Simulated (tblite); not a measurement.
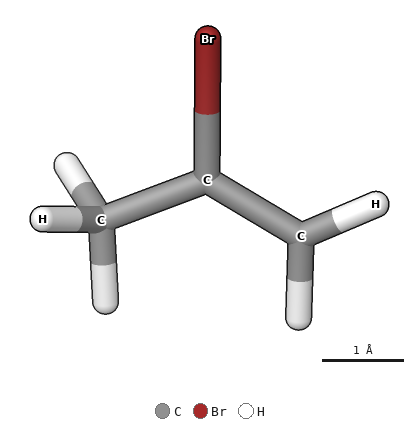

The structure as given in the input (stick view, seen at a tilt).

# C3H5Br (charge +1): geometry relaxation

The run: geometry relaxation of C3H5Br, charge +1, multiplicity 2, SMILES [CH2]C(C)=[Br+]. Method and program: GFN2-xTB geometry optimisation, gas phase (tblite 0.8.0).

## The input
```
{"job": {"kind": "relax", "xc": "GFN2-xTB", "basis": "xTB"}, "charge": 1, "multiplicity": 2}
C      1.303400    -0.498500     0.331700
C      0.308500     0.200000    -0.294100
C     -1.120300     0.126700     0.039200
Br     0.760800     1.399800    -1.706600
H      2.333100    -0.398700     0.064800
H      1.019800    -1.179900     1.140800
H     -1.515300     1.132900     0.315300
H     -1.316000    -0.562900     0.862300
H     -1.702700    -0.192400    -0.849000
```

The first line tells a small driver script what to run in tblite; the rest is the geometry in Å.

Run on 1 CPU thread, shared host.

Run as:
```bash
OMP_NUM_THREADS=1 python <driver script> task.json out
```

## What the program printed
```
step      E/eV     max force
  0    -340.13323    0.819
  1    -340.14780    0.311
  2    -340.15331    0.190
  3    -340.15631    0.127
  4    -340.15794    0.122
  5    -340.15948    0.093
  6    -340.16021    0.099
  7    -340.16089    0.077
  8    -340.16140    0.088
  9    -340.16175    0.060
 10    -340.16193    0.043
 11    -340.16204    0.027
 12    -340.16210    0.021
 13    -340.16213    0.016
 14    -340.16215    0.011
 15    -340.16216    0.015
 16    -340.16217    0.013
 17    -340.16218    0.007
```

## Trajectory as extended XYZ (Å, eV, eV/Å), 18 frames, from step=0 to step=17
```
9
Properties=species:S:1:pos:R:3:forces:R:3 step=0 energy=-340.13323
C     1.3034   -0.4985    0.3317   -0.7870  -0.0770   0.2130
C     0.3085    0.2000   -0.2941   -0.2590   0.0410   0.1140
C    -1.1203    0.1267    0.0392   -0.0700   0.1570   0.0000
Br    0.7608    1.3998   -1.7066    0.1690  -0.0500   0.0080
H     2.3331   -0.3987    0.0648    0.3890  -0.0250  -0.0510
H     1.0198   -1.1799    1.1408    0.2710   0.2000  -0.2730
H    -1.5153    1.1329    0.3153    0.1270  -0.5250  -0.2570
H    -1.3160   -0.5629    0.8623    0.0550   0.0520  -0.0950
H    -1.7027   -0.1924   -0.8490    0.1050   0.2270   0.3420
9
Properties=species:S:1:pos:R:3:forces:R:3 step=1 energy=-340.14780
C     1.2922   -0.4996    0.3347    0.0360   0.0970  -0.1070
C     0.3048    0.2006   -0.2924   -0.2750   0.1020   0.0340
C    -1.1213    0.1289    0.0392   -0.0030  -0.0300   0.0450
Br    0.7632    1.3991   -1.7065    0.1630  -0.0560   0.0200
H     2.3386   -0.3991    0.0641   -0.1450  -0.0660   0.0760
H     1.0237   -1.1771    1.1369    0.1400   0.0010  -0.0290
H    -1.5135    1.1254    0.3116    0.0220  -0.2580  -0.1730
H    -1.3152   -0.5622    0.8609    0.0430   0.0400  -0.0710
H    -1.7012   -0.1892   -0.8441    0.0180   0.1700   0.2050
9
Properties=species:S:1:pos:R:3:forces:R:3 step=2 energy=-340.15331
C     1.2897   -0.4981    0.3336    0.0310   0.1300  -0.1350
C     0.2989    0.2026   -0.2914   -0.0140   0.0560   0.0190
C    -1.1216    0.1290    0.0400    0.0140  -0.1090   0.0530
Br    0.7668    1.3979   -1.7061    0.1370  -0.0500   0.0220
H     2.3376   -0.4004    0.0652   -0.1710  -0.0440   0.0550
H     1.0272   -1.1763    1.1353    0.1030  -0.0260   0.0060
H    -1.5126    1.1187    0.3075   -0.0620  -0.0450  -0.0940
H    -1.3142   -0.5613    0.8593    0.0260  -0.0160   0.0000
H    -1.7004   -0.1853   -0.8391   -0.0620   0.1040   0.0740
9
Properties=species:S:1:pos:R:3:forces:R:3 step=3 energy=-340.15631
C     1.2873   -0.4949    0.3308    0.0510   0.0090   0.0050
C     0.2958    0.2046   -0.2902    0.0420   0.0630  -0.0350
C    -1.1216    0.1270    0.0415    0.0350  -0.0620   0.0160
Br    0.7717    1.3962   -1.7055    0.1100  -0.0290   0.0090
H     2.3344   -0.4019    0.0667   -0.1110  -0.0100   0.0100
H     1.0316   -1.1760    1.1341    0.0790   0.0040  -0.0240
H    -1.5134    1.1139    0.3032   -0.1020   0.0690  -0.0320
H    -1.3132   -0.5612    0.8584    0.0090  -0.0810   0.0780
H    -1.7013   -0.1809   -0.8347   -0.1130   0.0390  -0.0260
9
Properties=species:S:1:pos:R:3:forces:R:3 step=4 energy=-340.15794
C     1.2865   -0.4934    0.3299   -0.0160   0.0000   0.0280
C     0.2945    0.2069   -0.2903    0.0940   0.0200  -0.0230
C    -1.1210    0.1251    0.0424   -0.0060  -0.0070   0.0030
Br    0.7762    1.3948   -1.7050    0.0910  -0.0150   0.0000
H     2.3312   -0.4028    0.0676   -0.0190   0.0120  -0.0270
H     1.0354   -1.1756    1.1328    0.0500  -0.0070  -0.0060
H    -1.5155    1.1122    0.3003   -0.0950   0.0730  -0.0060
H    -1.3124   -0.5626    0.8594    0.0130  -0.0820   0.0790
H    -1.7037   -0.1778   -0.8328   -0.1120   0.0070  -0.0480
9
Properties=species:S:1:pos:R:3:forces:R:3 step=5 energy=-340.15948
C     1.2852   -0.4916    0.3293   -0.0160  -0.0310   0.0610
C     0.2949    0.2096   -0.2907    0.0240  -0.0070  -0.0100
C    -1.1208    0.1234    0.0435   -0.0380   0.0390  -0.0120
Br    0.7829    1.3930   -1.7045    0.0710   0.0020  -0.0110
H     2.3278   -0.4035    0.0678    0.0650   0.0320  -0.0580
H     1.0404   -1.1754    1.1315    0.0120  -0.0180   0.0150
H    -1.5194    1.1116    0.2970   -0.0680   0.0410   0.0180
H    -1.3113   -0.5656    0.8618    0.0250  -0.0390   0.0300
H    -1.7083   -0.1745   -0.8314   -0.0770  -0.0180  -0.0320
9
Properties=species:S:1:pos:R:3:forces:R:3 step=6 energy=-340.16021
C     1.2849   -0.4913    0.3299   -0.0110  -0.0120   0.0320
C     0.2953    0.2108   -0.2910   -0.0080  -0.0310   0.0140
C    -1.1214    0.1231    0.0438   -0.0500   0.0440  -0.0170
Br    0.7874    1.3922   -1.7045    0.0580   0.0030  -0.0090
H     2.3270   -0.4033    0.0670    0.0720   0.0340  -0.0580
H     1.0429   -1.1758    1.1313   -0.0060  -0.0290   0.0330
H    -1.5226    1.1120    0.2958   -0.0450   0.0070   0.0240
H    -1.3102   -0.5677    0.8633    0.0320   0.0040  -0.0170
H    -1.7119   -0.1732   -0.8313   -0.0430  -0.0200  -0.0020
9
Properties=species:S:1:pos:R:3:forces:R:3 step=7 energy=-340.16089
C     1.2847   -0.4910    0.3309    0.0140  -0.0030   0.0050
C     0.2954    0.2113   -0.2911   -0.0430  -0.0370   0.0270
C    -1.1228    0.1235    0.0438   -0.0350   0.0310  -0.0190
Br    0.7927    1.3915   -1.7046    0.0410  -0.0030   0.0020
H     2.3273   -0.4025    0.0651    0.0360   0.0290  -0.0420
H     1.0451   -1.1768    1.1319   -0.0110  -0.0220   0.0310
H    -1.5264    1.1126    0.2952   -0.0220  -0.0200   0.0260
H    -1.3086   -0.5693    0.8643    0.0290   0.0430  -0.0570
H    -1.7161   -0.1724   -0.8313   -0.0090  -0.0180   0.0260
9
Properties=species:S:1:pos:R:3:forces:R:3 step=8 energy=-340.16140
C     1.2850   -0.4910    0.3318    0.0180   0.0040  -0.0160
C     0.2948    0.2109   -0.2906   -0.0370  -0.0320   0.0270
C    -1.1245    0.1244    0.0433   -0.0100   0.0150  -0.0180
Br    0.7976    1.3909   -1.7046    0.0240  -0.0140   0.0170
H     2.3282   -0.4012    0.0629   -0.0100   0.0210  -0.0220
H     1.0465   -1.1780    1.1329   -0.0050  -0.0080   0.0180
H    -1.5299    1.1130    0.2954   -0.0070  -0.0280   0.0250
H    -1.3069   -0.5699    0.8641    0.0180   0.0560  -0.0650
H    -1.7196   -0.1722   -0.8308    0.0090  -0.0150   0.0340
9
Properties=species:S:1:pos:R:3:forces:R:3 step=9 energy=-340.16175
C     1.2853   -0.4910    0.3323    0.0100  -0.0010  -0.0180
C     0.2939    0.2101   -0.2899   -0.0140  -0.0140   0.0110
C    -1.1258    0.1254    0.0427    0.0140   0.0040  -0.0140
Br    0.8015    1.3901   -1.7043    0.0100  -0.0220   0.0270
H     2.3287   -0.3999    0.0608   -0.0400   0.0150  -0.0070
H     1.0475   -1.1789    1.1338    0.0050   0.0080   0.0010
H    -1.5326    1.1128    0.2960    0.0000  -0.0190   0.0220
H    -1.3053   -0.5693    0.8628    0.0010   0.0420  -0.0430
H    -1.7220   -0.1724   -0.8300    0.0130  -0.0140   0.0220
9
Properties=species:S:1:pos:R:3:forces:R:3 step=10 energy=-340.16193
C     1.2855   -0.4911    0.3324   -0.0040  -0.0060  -0.0110
C     0.2933    0.2094   -0.2893    0.0090   0.0020  -0.0060
C    -1.1263    0.1261    0.0420    0.0190   0.0010  -0.0090
Br    0.8037    1.3894   -1.7036    0.0040  -0.0210   0.0260
H     2.3284   -0.3989    0.0595   -0.0410   0.0110  -0.0030
H     1.0481   -1.1791    1.1343    0.0110   0.0130  -0.0060
H    -1.5339    1.1124    0.2968    0.0030  -0.0060   0.0170
H    -1.3045   -0.5682    0.8614   -0.0090   0.0180  -0.0130
H    -1.7229   -0.1729   -0.8292    0.0090  -0.0130   0.0040
9
Properties=species:S:1:pos:R:3:forces:R:3 step=11 energy=-340.16204
C     1.2854   -0.4913    0.3323   -0.0130  -0.0090  -0.0030
C     0.2931    0.2090   -0.2891    0.0150   0.0100  -0.0150
C    -1.1262    0.1265    0.0415    0.0120   0.0000  -0.0030
Br    0.8048    1.3886   -1.7027    0.0040  -0.0140   0.0170
H     2.3275   -0.3981    0.0587   -0.0250   0.0090  -0.0050
H     1.0486   -1.1790    1.1345    0.0110   0.0100  -0.0030
H    -1.5345    1.1119    0.2975    0.0040   0.0040   0.0120
H    -1.3043   -0.5673    0.8603   -0.0120  -0.0010   0.0080
H    -1.7232   -0.1734   -0.8287    0.0050  -0.0100  -0.0080
9
Properties=species:S:1:pos:R:3:forces:R:3 step=12 energy=-340.16210
C     1.2851   -0.4916    0.3321   -0.0140  -0.0070   0.0010
C     0.2932    0.2090   -0.2893    0.0080   0.0100  -0.0130
C    -1.1260    0.1268    0.0412    0.0010   0.0000   0.0020
Br    0.8056    1.3878   -1.7019    0.0070  -0.0040   0.0060
H     2.3266   -0.3975    0.0582   -0.0080   0.0070  -0.0070
H     1.0491   -1.1788    1.1345    0.0070   0.0030   0.0030
H    -1.5348    1.1117    0.2982    0.0060   0.0060   0.0060
H    -1.3044   -0.5667    0.8599   -0.0110  -0.0090   0.0150
H    -1.7232   -0.1738   -0.8285    0.0050  -0.0070  -0.0120
9
Properties=species:S:1:pos:R:3:forces:R:3 step=13 energy=-340.16213
C     1.2847   -0.4918    0.3320   -0.0090  -0.0030   0.0000
C     0.2933    0.2092   -0.2896   -0.0030   0.0040  -0.0050
C    -1.1258    0.1269    0.0410   -0.0070  -0.0020   0.0040
Br    0.8061    1.3874   -1.7014    0.0080   0.0030  -0.0020
H     2.3259   -0.3971    0.0578    0.0010   0.0050  -0.0080
H     1.0495   -1.1786    1.1346    0.0030  -0.0010   0.0060
H    -1.5348    1.1117    0.2986    0.0070   0.0040   0.0020
H    -1.3046   -0.5666    0.8599   -0.0070  -0.0070   0.0120
H    -1.7231   -0.1742   -0.8286    0.0070  -0.0030  -0.0090
9
Properties=species:S:1:pos:R:3:forces:R:3 step=14 energy=-340.16215
C     1.2844   -0.4919    0.3319   -0.0020   0.0000  -0.0010
C     0.2933    0.2094   -0.2898   -0.0090  -0.0020   0.0030
C    -1.1259    0.1269    0.0410   -0.0090  -0.0030   0.0040
Br    0.8067    1.3872   -1.7012    0.0070   0.0060  -0.0060
H     2.3254   -0.3968    0.0574    0.0020   0.0030  -0.0070
H     1.0498   -1.1786    1.1348    0.0010  -0.0020   0.0060
H    -1.5347    1.1118    0.2989    0.0060   0.0010   0.0000
H    -1.3048   -0.5666    0.8601   -0.0040  -0.0030   0.0050
H    -1.7230   -0.1744   -0.8289    0.0080   0.0000  -0.0050
9
Properties=species:S:1:pos:R:3:forces:R:3 step=15 energy=-340.16216
C     1.2841   -0.4921    0.3318    0.0030   0.0020  -0.0020
C     0.2932    0.2094   -0.2900   -0.0100  -0.0070   0.0080
C    -1.1261    0.1268    0.0411   -0.0060  -0.0030   0.0030
Br    0.8072    1.3871   -1.7011    0.0050   0.0060  -0.0050
H     2.3251   -0.3964    0.0570    0.0000   0.0010  -0.0050
H     1.0500   -1.1786    1.1351    0.0000   0.0000   0.0040
H    -1.5345    1.1119    0.2991    0.0040  -0.0010  -0.0020
H    -1.3051   -0.5667    0.8604   -0.0020   0.0010   0.0000
H    -1.7227   -0.1746   -0.8291    0.0060   0.0020  -0.0010
9
Properties=species:S:1:pos:R:3:forces:R:3 step=16 energy=-340.16217
C     1.2839   -0.4921    0.3317    0.0050   0.0020   0.0000
C     0.2929    0.2094   -0.2899   -0.0060  -0.0080   0.0090
C    -1.1263    0.1267    0.0412   -0.0020  -0.0020   0.0010
Br    0.8077    1.3872   -1.7011    0.0020   0.0030  -0.0020
H     2.3249   -0.3961    0.0565   -0.0020  -0.0010  -0.0040
H     1.0502   -1.1786    1.1353    0.0000   0.0020   0.0010
H    -1.5343    1.1120    0.2993    0.0020  -0.0010  -0.0020
H    -1.3054   -0.5668    0.8606   -0.0020   0.0020  -0.0030
H    -1.7224   -0.1748   -0.8294    0.0030   0.0020   0.0010
9
Properties=species:S:1:pos:R:3:forces:R:3 step=17 energy=-340.16218
C     1.2839   -0.4922    0.3317    0.0040   0.0010   0.0010
C     0.2926    0.2092   -0.2898    0.0000  -0.0050   0.0050
C    -1.1265    0.1267    0.0413    0.0010  -0.0010   0.0000
Br    0.8080    1.3873   -1.7011   -0.0010   0.0000   0.0010
H     2.3247   -0.3960    0.0562   -0.0020  -0.0010  -0.0030
H     1.0503   -1.1785    1.1355    0.0010   0.0020  -0.0010
H    -1.5341    1.1120    0.2993    0.0000  -0.0010  -0.0020
H    -1.3056   -0.5668    0.8607   -0.0030   0.0010  -0.0020
H    -1.7222   -0.1748   -0.8295    0.0010   0.0020   0.0010
```

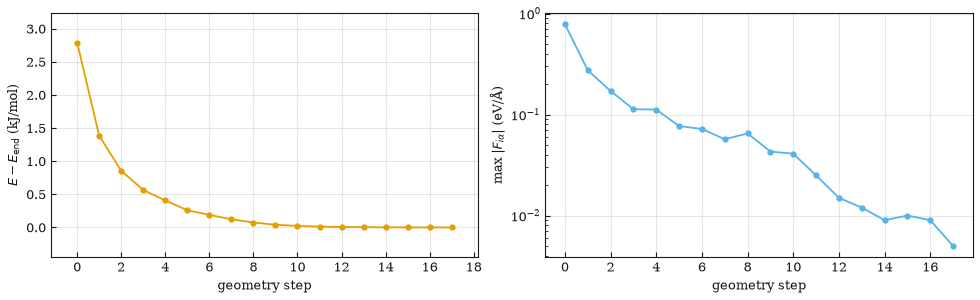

Progress of the relaxation, step by step (steps are counted from 0).

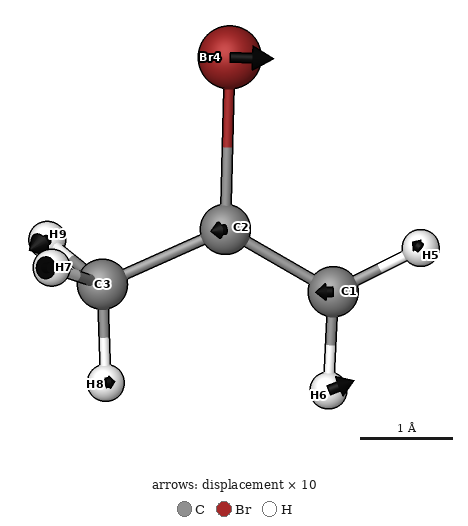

The starting structure with the displacements as black arrows, magnified 10 times (ball-and-stick view, seen at a tilt). The two geometries are laid on each other by the best rigid fit. After 17 geometry steps the energy has fallen by 2.79 kJ/mol. Largest force component: 0.79 eV/Å at the start, 0.005 eV/Å at the end. The largest move after the best rigid fit is that of Br4, 0.049 Å. Largest moves by element: Br 0.049 Å, H 0.033 Å, C 0.020 Å. Among the contacts that change: C3–H7 1.116 → 1.097 Å, C1–H6 1.095 → 1.082 Å, C1–H5 1.068 → 1.081 Å, C3–H9 1.109 → 1.097 Å. Among the angles that change: C2–C1–H6 117.9° → 120.5°, H5–C1–H6 119.5° → 117.0°, H7–C3–H9 105.8° → 103.4°. (Atoms are counted from 1 in the order of the input.)

## Summary

| quantity | value |
| --- | --- |
| outcome | converged |
| total energy | −340.1622 eV |
| peak memory | 0.58 GiB |

Timing: the GFN2-xTB geometry optimisation behind this (9 atoms in its input) needed 0.06 s (wall time) on one thread of Intel Xeon Platinum 8488C. The machine was shared with other jobs, which can slow a run.
